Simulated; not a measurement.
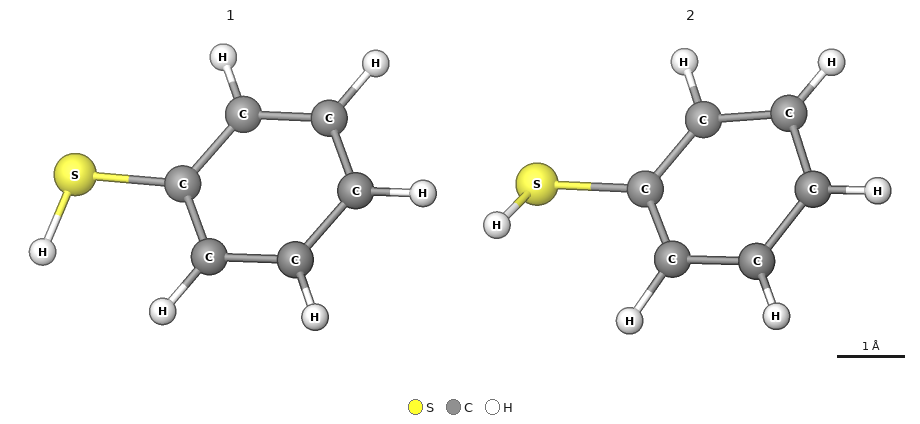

Two geometries of C6H6S (coarse preliminary run), drawn at one scale. One is the start of a relaxation, the other its converged end. A ball-and-stick model, seen at a tilt.

Level of theory: RKS PBE-D4/def2-SVP. Set-up: force threshold 0.03 eV/Å; at most 200 steps.

Q: Which one is relaxed?

A: Structure 1 is the relaxed one. The start comes from a force field. The largest move after the best rigid fit is that of an H atom, 0.54 Å. Largest moves by element: H 0.54 Å, S 0.21 Å, C 0.12 Å. Among the contacts that change: C–H 1.015 → 1.101 Å, C–C 1.454 → 1.404 Å, C–H 1.142 → 1.101 Å, C–H 1.060 → 1.101 Å. Among the angles between lasting bonds that change: C–C–C 113.8° → 120.6°, C–C–C 125.6° → 120.1°, C–C–H 124.5° → 119.3°. Among other motions, torsion angles change about C–S by about 35°. After 8 accepted moves (11 points after the start) the energy has fallen by 12.1 kcal/mol. The largest force component goes from 6.1 to 0.014 eV/Å. The line search rejected the trial steps at points 6, 8, 10 of the run, counted from 0. The forces were under the threshold at step 5 (counted from 0), but the run went on from there. The run took roughly 50 core-seconds on a shared host.

Hardware: 2 threads of AMD EPYC 7R13. The machine was shared with other jobs. The program was a development build.
